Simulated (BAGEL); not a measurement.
**GeF2 (SMILES [F][Ge][F]): levels of theory compared**

Wanted: a comparison of 6 runs (HF/STO-3G, HF/3-21G, HF/6-31G, HF/def2-SVP, CIS/STO-3G, RI-MP2/6-31G*) of GeF2. 

Program for the calculation: BAGEL 1.2.2.

2 further runs of the same task are left out: 1 that didn't finish, 1 set aside as unsound or not needed.

### Step 1. The molecule

GeF2 has 3 atoms, charge 0, and is taken as a singlet. As SMILES, `[F][Ge][F]`. The coordinates come from a PBE0-D4/def2-TZVP relaxation.

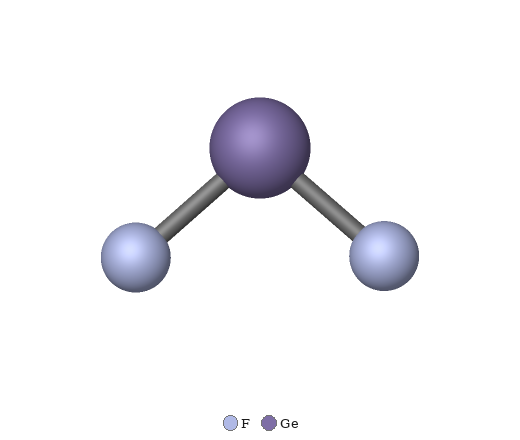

The structure, seen from a chosen angle (fluorine light blue, germanium purple).

### Step 2. The energy at HF/STO-3G (run 1)

Contents of job.json:

```json
{ "bagel" : [

{
  "title" : "molecule",
  "basis" : "sto-3g",
  "df_basis" : "qzvpp-jkfit",
  "angstrom" : true,
  "geometry" : [
    { "atom" : "F", "xyz" : [      -0.675900,      -1.101800,      -0.497500 ] },
    { "atom" : "Ge", "xyz" : [       0.637500,      -0.295200,       0.320200 ] },
    { "atom" : "F", "xyz" : [       0.027600,       1.332100,       0.164100 ] }
  ]
},

{ "title" : "hf", "df" : false },

{ "title" : "print", "file" : "orbitals.molden", "orbitals" : true }

]}
```

Run with:

```console
BAGEL_NUM_THREADS=1 BAGEL job.json > job.out
```

What it wrote:

```text
* using 1 threads per process

  ===============================================================
  ===============================================================

  *** Geometry ***

  { "atom" : "F", "xyz" : [     -1.277266,     -2.082100,     -0.940139 ] },
  { "atom" : "Ge", "xyz" : [      1.204700,     -0.557847,      0.605090 ] },
  { "atom" : "F", "xyz" : [      0.052156,      2.517304,      0.310104 ] },

  Number of auxiliary basis functions:      420

  Since a DF basis is specified, we compute 2- and 3-index integrals:
    o Being stored without compression. Storage requirement is 0.003 GB

  Number of basis functions:       28
  Number of electrons      :       50

    * METHOD: MOLECULE                             0.11

  *** RHF ***

  === Nuclear Repulsion ===
   191.0627176034

      * DIIS with orbital gradients will be used.

  === RHF iteration (sto-3g) ===
      0      -2247.70871785          0.02023983           0.03
      1      -2247.81090258          0.00568882           0.03
      2      -2247.81891576          0.00113442           0.03
      3      -2247.81952641          0.00034360           0.03
      4      -2247.81960330          0.00012990           0.03
      5      -2247.81961315          0.00003073           0.03
      6      -2247.81961366          0.00000967           0.03
      7      -2247.81961372          0.00000181           0.03
      8      -2247.81961372          0.00000063           0.03
      9      -2247.81961372          0.00000025           0.03
     10      -2247.81961372          0.00000007           0.03
     11      -2247.81961372          0.00000002           0.03
     12      -2247.81961372          0.00000001           0.03
    * SCF iteration converged.

    * Permanent dipole moment:
           (   -0.303231,     0.129450,    -0.153525) a.u.

    * METHOD: HF                                   0.49

    * METHOD: PRINT                                0.00

  ===============================================================
```

It took 0.92 s on 1 thread of Intel Xeon 6975P-C (Granite Rapids), shared host; peak memory 0.22 GiB.

### Step 3. The energy at HF/3-21G (run 2)

Contents of hf.json:

```json
{ "bagel" : [

{
  "title" : "molecule",
  "basis" : "3-21g",
  "df_basis" : "qzvpp-jkfit",
  "angstrom" : true,
  "geometry" : [
    { "atom" : "F", "xyz" : [   -0.675900,   -1.101800,   -0.497500 ] },
    { "atom" : "Ge", "xyz" : [    0.637500,   -0.295200,    0.320200 ] },
    { "atom" : "F", "xyz" : [    0.027600,    1.332100,    0.164100 ] }
  ]
},
{
  "title" : "hf",
  "df" : false
},
{
  "title" : "print",
  "file" : "orbitals.molden",
  "orbitals" : true
}

]}
```

Run with:

```console
BAGEL_NUM_THREADS=1 BAGEL hf.json > hf.out
```

What it wrote:

```text
* using 1 threads per process

  ===============================================================
  ===============================================================

  *** Geometry ***

  { "atom" : "F", "xyz" : [     -1.277266,     -2.082100,     -0.940139 ] },
  { "atom" : "Ge", "xyz" : [      1.204700,     -0.557847,      0.605090 ] },
  { "atom" : "F", "xyz" : [      0.052156,      2.517304,      0.310104 ] },

  Number of auxiliary basis functions:      420

  Since a DF basis is specified, we compute 2- and 3-index integrals:
    o Being stored without compression. Storage requirement is 0.005 GB

  Number of basis functions:       40
  Number of electrons      :       50

    * METHOD: MOLECULE                             0.08

  *** RHF ***

  === Nuclear Repulsion ===
   191.0627176034

      * DIIS with orbital gradients will be used.

  === RHF iteration (3-21g) ===
      0      -2262.99839084          0.04074677           0.04
      1      -2263.17431121          0.02367777           0.05
      2      -2263.23688344          0.00223881           0.05
      3      -2263.23809356          0.00050956           0.05
      4      -2263.23816264          0.00023578           0.03
      5      -2263.23817913          0.00005824           0.03
      6      -2263.23818053          0.00001217           0.03
      7      -2263.23818059          0.00000254           0.03
      8      -2263.23818059          0.00000122           0.03
      9      -2263.23818059          0.00000030           0.03
     10      -2263.23818059          0.00000008           0.03
     11      -2263.23818059          0.00000004           0.03
     12      -2263.23818059          0.00000001           0.03
     13      -2263.23818059          0.00000000           0.03
    * SCF iteration converged.

    * Permanent dipole moment:
           (   -0.871904,     0.372122,    -0.441452) a.u.

    * METHOD: HF                                   0.58

    * METHOD: PRINT                                0.00

  ===============================================================
```

Run time: 0.92 s. Hardware: 1 thread of Intel Xeon 6975P-C (Granite Rapids), shared host; peak memory 0.22 GiB.

Runs 3 to 4 aren't shown in full; the table further down has their settings and results.

### Step 4. The vertical excitations at CIS/STO-3G (DKH2, density fitting with qzvpp-jkfit) (run 5)

Contents of calc.json:

```json
{ "bagel" : [

{
  "title" : "molecule",
  "basis" : "sto-3g",
  "df_basis" : "qzvpp-jkfit",
  "angstrom" : "true",
  "dkh" : "true",
  "geometry" : [
    { "atom" : "F", "xyz" : [   -0.675900,   -1.101800,   -0.497500 ] },
    { "atom" : "Ge", "xyz" : [    0.637500,   -0.295200,    0.320200 ] },
    { "atom" : "F", "xyz" : [    0.027600,    1.332100,    0.164100 ] }
  ]
},
{ "title" : "hf" },
{ "title" : "cis", "nstate" : 2 }

]}
```

Run with:

```console
BAGEL_NUM_THREADS=1 BAGEL calc.json > calc.out
```

What it wrote:

```text
* using 1 threads per process

  ===============================================================
  ===============================================================

  *** Geometry ***

  { "atom" : "F", "xyz" : [     -1.277266,     -2.082100,     -0.940139 ] },
  { "atom" : "Ge", "xyz" : [      1.204700,     -0.557847,      0.605090 ] },
  { "atom" : "F", "xyz" : [      0.052156,      2.517304,      0.310104 ] },

  Number of auxiliary basis functions:      420

  Since a DF basis is specified, we compute 2- and 3-index integrals:
    o Being stored without compression. Storage requirement is 0.003 GB

  Number of basis functions:       28
  Number of electrons      :       50

    * METHOD: MOLECULE                             0.07

  *** RHF ***

  === Nuclear Repulsion ===
   191.0627176034

      * DIIS with orbital gradients will be used.

  === RHF iteration (sto-3g) ===
      0      -2264.59295943          0.01727539           0.01
      1      -2264.68717720          0.00598784           0.01
      2      -2264.69569643          0.00109131           0.01
      3      -2264.69657035          0.00027388           0.01
      4      -2264.69661814          0.00007048           0.01
      5      -2264.69662059          0.00001344           0.01
[... 4 lines of this table left out ...]
     10      -2264.69662070          0.00000001           0.01
     11      -2264.69662070          0.00000000           0.01
    * SCF iteration converged.

    * Permanent dipole moment:
           (   -0.302664,     0.129208,    -0.153238) a.u.

    * METHOD: HF                                   0.18

  === CIS iteration ===

        0     0     0.18129913     0.00561388      0.00
        0     1     0.27577550     0.00403270      0.00

        1     0     0.17514128     0.00137109      0.00
        1     1     0.27077364     0.00418570      0.00

[... 18 lines of this table left out ...]
        8 *   0     0.17483032     0.00000071      0.00
        8     1     0.26778321     0.00000006      0.00

    * CIS converged

    * Permanent dipole moment: Transition 0 -> 0
           (    0.298315,     0.060151,    -0.538493) a.u.

    * Permanent dipole moment: Transition 0 -> 1
           (   -0.000015,    -0.000003,     0.000026) a.u.

    * METHOD: CIS                                  0.06

  ===============================================================
```

Run time: 0.58 s. Hardware: 1 thread of Intel Xeon 6975P-C (Granite Rapids), shared host; peak memory 0.22 GiB.

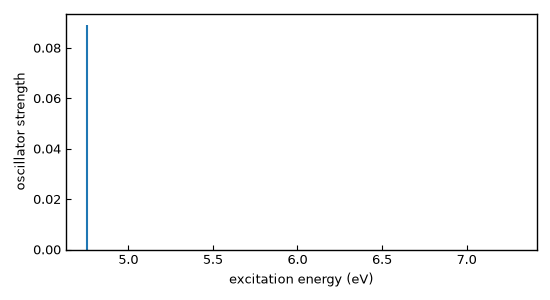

Vertical excitations as sticks.

The roots found:

| excited state | energy (eV) | strength |
| --- | --- | --- |
| 1 | 4.757 | 0.0892 |
| 2 | 7.287 | 0.0000 |

### Step 5. Energy and gradient at RI-MP2/6-31G(d) (density fitting with qzvpp-jkfit, spherical functions) (run 6)

Contents of input.json:

```json
{ "bagel" : [

{
  "title" : "molecule",
  "basis" : "6-31gs.json",
  "df_basis" : "qzvpp-jkfit",
  "angstrom" : false,
  "geometry" : [
    { "atom" : "F", "xyz" : [ -1.27726589, -2.08210024, -0.94013875 ] },
    { "atom" : "Ge", "xyz" : [  1.20470040, -0.55784715,  0.60509031 ] },
    { "atom" : "F", "xyz" : [  0.05215644,  2.51730417,  0.31010406 ] }
  ]
},
{
  "title" : "force",
  "method" : [
    {
      "title" : "mp2",
      "charge" : 0,
      "ncore" : 11
    }
  ]
}

]}
```

The basis set 6-31G* is read from a file made from the Basis Set Exchange's data (not shown).

Run with:

```console
BAGEL_NUM_THREADS=1 BAGEL input.json > input.out
```

What it wrote:

```text
* using 1 threads per process

  ===============================================================
  ===============================================================

  *** Geometry ***

  { "atom" : "F", "xyz" : [     -1.277266,     -2.082100,     -0.940139 ] },
  { "atom" : "Ge", "xyz" : [      1.204700,     -0.557847,      0.605090 ] },
  { "atom" : "F", "xyz" : [      0.052156,      2.517304,      0.310104 ] },

  Number of auxiliary basis functions:      420

  Since a DF basis is specified, we compute 2- and 3-index integrals:
    o Being stored without compression. Storage requirement is 0.012 GB

  Number of basis functions:       60
  Number of electrons      :       50

    * METHOD: MOLECULE                             0.11

  The gradients will be computed analytically.

  *** RHF ***

  === Nuclear Repulsion ===
   191.0627177567

      * DIIS with orbital gradients will be used.

  === RHF iteration (6-31gs.json) ===
      0      -2273.76874487          0.02834630           0.03
      1      -2273.89698566          0.02210308           0.03
      2      -2274.02189935          0.00123599           0.03
      3      -2274.02291901          0.00055377           0.03
      4      -2274.02303866          0.00015398           0.03
      5      -2274.02305980          0.00003640           0.03
      6      -2274.02306087          0.00000735           0.03
      7      -2274.02306091          0.00000153           0.03
      8      -2274.02306091          0.00000044           0.03
      9      -2274.02306091          0.00000011           0.03
     10      -2274.02306091          0.00000005           0.03
     11      -2274.02306091          0.00000002           0.03
     12      -2274.02306091          0.00000000           0.03
    * SCF iteration converged.

    * Permanent dipole moment:
           (   -0.850673,     0.363084,    -0.430700) a.u.

  === DF-MP2 calculation ===

    * freezing 11 orbitals

      MP2 correlation energy:   -0.5862204884

    * Permanent dipole moment: MP2 unrelaxed
           (   -0.818671,     0.349426,    -0.414497) a.u.

  === Z-vector iteration ===

      0     0.00119360413555           0.01
      1     0.00017859315161           0.01
      2     0.00007800786831           0.01
      3     0.00002251600133           0.01
      4     0.00000582583666           0.01
      5     0.00000087472599           0.01
      6     0.00000012448782           0.01
      7     0.00000002161781           0.01
      8     0.00000000440572           0.01

    * Permanent dipole moment: MP2 relaxed
           (   -0.706548,     0.301574,    -0.357729) a.u.

  * Nuclear energy gradient

    o Atom   0
        x          0.0007789642
        y          0.0012086402
        z          0.0005665409
    o Atom   1
        x         -0.0007544703
        y          0.0002985858
        z         -0.0003846107
    o Atom   2
        x         -0.0000244940
        y         -0.0015072259
        z         -0.0001819306

    * METHOD: FORCE                                1.75

  ===============================================================
```

Wall time 2.2 s (1 thread of Intel Xeon 6975P-C (Granite Rapids), shared host); peak memory 0.22 GiB.

### Step 6. The series

| run | level | integral approximation | task | energy (Eh) | dipole moment (D) | HOMO energy (eV) | LUMO energy (eV) | wall time |
| --- | --- | --- | --- | --- | --- | --- | --- | --- |
| 1 | HF/STO-3G | none | energy | -2247.819614 | 0.92 | -7.07 | 5.12 | 0.92 s |
| 2 | HF/3-21G | none | energy | -2263.238181 | 2.66 | -11.15 | 0.73 | 0.92 s |
| 3 | HF/6-31G | none | energy | -2273.938737 | 3.36 | -11.86 | 0.16 | 4.5 s |
| 4 | HF/def2-SVP | none | energy | -2273.887401 | 2.76 | -11.73 | 0.52 | 3.3 s |
| 5 | CIS/STO-3G (DKH2, density fitting with qzvpp-jkfit) | qzvpp-jkfit | excited | -2264.696621 | – | – | – | 0.58 s |
| 6 | RI-MP2/6-31G* (density fitting with qzvpp-jkfit, spherical functions) | qzvpp-jkfit | gradient | -2274.609281 | 2.15 | – | – | 2.2 s |

### Step 7. Outcome

| quantity | value |
| --- | --- |
| run 6: total energy | -2274.60928 Eh |
| run 6: dipole moment (of the density that the program reports) | 2.15 D |
| run 6: correlation energy (11 core orbitals frozen) | -586.2 mEh |
| run 6: largest force on an atom | 0.079 eV/Å |

What this shows: Over runs 1, 2, 3, 4, 6 the dipole moment (its size) runs from 0.92 D (HF/STO-3G) to 3.36 D (HF/6-31G). Over runs 1, 2, 3, 4 the HOMO–LUMO gap runs from 11.88 eV (HF/3-21G) to 12.26 eV (HF/def2-SVP). Some runs of one species differ in core potentials or relativity; totals across that change don't compare. In runs 1, 5 the basis is minimal, so the values are rough. All runs together took 12 s, the longest 4.5 s.
